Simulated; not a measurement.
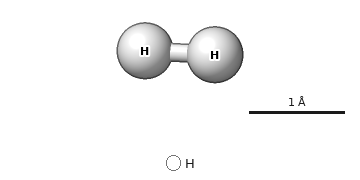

Fig. 1: The starting structure (ball-and-stick view, seen at an oblique angle). Bond lengths as drawn: H–H 0.75 Å.

## Geometry relaxation, with input and output: H2

H2, SMILES [H][H], computed with B3LYP/6-31G*, RKS.

The geometry comes from this level: PBE0-D4/def2-TZVP.

Input
```yaml
crystal:
  periodic: [false, false, false]
  atoms:
    - {symbol: H, position_ang: [0.319300, -0.099200, 0.165500]}
    - {symbol: H, position_ang: [-0.319300, 0.099200, -0.165500]}
basis:
  gaussian:
    orbitals: "6-31G*"
output: {orbitals: {seedname: orbitals}}
relax:
  f_tol: 0.002
hamiltonian:
  xc: {name: B3LYP}
```

Command:
```bash
dft run run.yaml --threads 1 --pin off --max-ram 3480MiB --events-out events.jsonl --progress --plain --runs-dir runs
```

Output
```
The last accepted step is kept in runs//last_step.txt (removed where the run ends without a failure and the disk answers)
Functional definition: B3LYP
  name "B3LYP"
  parameter a0 = 0.2
  parameter ax = 0.72
  parameter ac = 0.81
  exchange = (1 - a0 - ax)*slater_x + ax*b88_x + a0*exact_x
  correlation = (1 - ac)*vwn_rpa_c + ac*lyp_c
71 factors; integrals over basis functions are off by at most 7.4e-6 eV
mean field evaluation 1: about -31.9215 eV, gradient 4.2e0 eV
mean field evaluation 2: about -31.9882 eV, gradient 6.7e-1 eV
mean field evaluation 4: about -31.9862 eV, gradient 2.5e-2 eV
mean field evaluation 8: about -31.9862 eV, gradient 2.2e-5 eV
mean field -31.98620425 eV, -1.1754713253 hartree, gradient 2.2e-5 eV, S^2 0.000000; 0 other end points of the search recorded, 0 dependent functions left out
the calculation of the forces begins
reference -31.98630056 eV, -1.1754748645 hartree; 1, 1 occupied and 3, 3 virtual orbitals, 71 factors
relax step   1: F+E_penalty+E_count = -31.98620425 eV  Δ(F+E_penalty+E_count) = +0.000e0 eV  max|allowed force component| = 1.045e-1 eV/Å  Δτ_max = 0.0000 Å  (14 SCF iters, accepted)
these checks for a lower state are left out or cut short: starts, cluster_reference, orbital_swaps, neighbouring_geometries, increment
71 factors; integrals over basis functions are off by at most 7.3e-6 eV
mean field -31.98641002 eV, -1.1754788871 hartree, gradient 4.8e-5 eV, S^2 0.000000; 0 other end points of the search recorded, 0 dependent functions left out
the calculation of the forces begins
reference -31.98650615 eV, -1.1754824199 hartree; 1, 1 occupied and 3, 3 virtual orbitals, 71 factors
relax step   2: F+E_penalty+E_count = -31.98641002 eV  Δ(F+E_penalty+E_count) = -2.058e-4 eV  max|allowed force component| = 2.135e-3 eV/Å  Δτ_max = 0.0016 Å  (9 SCF iters, accepted)
these checks for a lower state are left out or cut short: starts, cluster_reference, orbital_swaps, neighbouring_geometries, increment
71 factors; integrals over basis functions are off by at most 7.3e-6 eV
mean field evaluation 16: about -31.9864 eV, gradient 2.2e-3 eV
mean field -31.98641011 eV, -1.1754788902 hartree, gradient 1.7e-6 eV, S^2 0.000000; 0 other end points of the search recorded, 0 dependent functions left out
the calculation of the forces begins
reference -31.98650623 eV, -1.1754824229 hartree; 1, 1 occupied and 3, 3 virtual orbitals, 71 factors
relax step   3: F+E_penalty+E_count = -31.98641011 eV  Δ(F+E_penalty+E_count) = -8.387e-8 eV  max|allowed force component| = 1.504e-5 eV/Å  Δτ_max = 0.0000 Å  (8 SCF iters, accepted)
```

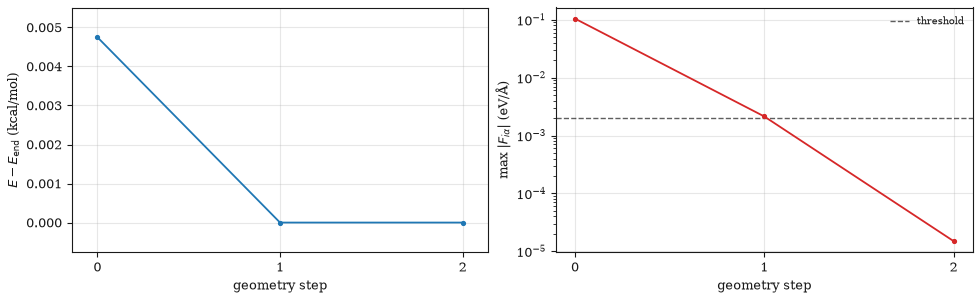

Fig. 2: Progress of the relaxation, step by step (the first geometry is step 0 here and step 1 in the log). No atom moves by more than 0.005 Å after the best rigid fit. The energy falls by next to nothing (0.0 kcal/mol) in 2 geometry steps. Largest force component: 0.1 eV/Å at the start, under 0.0001 eV/Å at the end.

```
71 factors; integrals over basis functions are off by at most 7.3e-6 eV
mean field -31.98641011 eV, -1.1754788902 hartree, gradient 1.7e-6 eV, S^2 0.000000; 1 other end points of the search recorded, 0 dependent functions left out
the calculation of the forces begins
reference -31.98650623 eV, -1.1754824229 hartree; 1, 1 occupied and 3, 3 virtual orbitals, 71 factors
Total energy: -31.98650623 eV, -1.1754824229 hartree
Atom 0 at     0.317862    -0.098753     0.164755 Å, force     0.000015    -0.000005     0.000008 eV/Å
Atom 1 at    -0.317862     0.098753    -0.164755 Å, force    -0.000015     0.000005    -0.000008 eV/Å
Dipole moment:    -0.000000     0.000000    -0.000000 e Å
```

Trajectory as extended XYZ (Å, eV, eV/Å), 3 frames, from step=1 to step=3
```
2
Properties=species:S:1:pos:R:3:forces:R:3 step=1 energy=-31.98620
H     0.3193   -0.0992    0.1655   -0.1045   0.0325  -0.0542
H    -0.3193    0.0992   -0.1655    0.1045  -0.0325   0.0542
2
Properties=species:S:1:pos:R:3:forces:R:3 step=2 energy=-31.98641
H     0.3179   -0.0988    0.1648   -0.0021   0.0007  -0.0011
H    -0.3179    0.0988   -0.1648    0.0021  -0.0007   0.0011
2
Properties=species:S:1:pos:R:3:forces:R:3 step=3 energy=-31.98641
H     0.3179   -0.0988    0.1648    0.0000   0.0000   0.0000
H    -0.3179    0.0988   -0.1648    0.0000   0.0000   0.0000
```

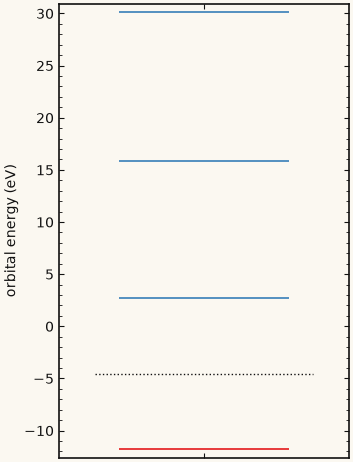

Fig. 3: Orbital energies near the frontier; the dotted line parts filled from empty levels, and levels within 0.02 eV of each other stand side by side. Highest filled −11.81 eV, lowest empty 2.72 eV, 14.53 eV apart.

Summary

| quantity | value |
| --- | --- |
| outcome | converged |
| total energy | −1.175482 hartree |
| basis functions | 4 |
| largest force | 0.000 eV/Å |
| SCF solution under orbital rotations | stable |
| HOMO | −11.81 eV |
| LUMO | 2.72 eV |
| dipole moment | 0.00 D |
| hardware | 1 thread of Arm Neoverse V1, 24 GiB of memory available, shared host |
| peak memory | 0.08 GiB |

Timing: the run behind this (2 atoms in its input) took 0.22 s of wall time on one thread of Arm Neoverse V1. The machine was shared with other jobs. The program was a development build.
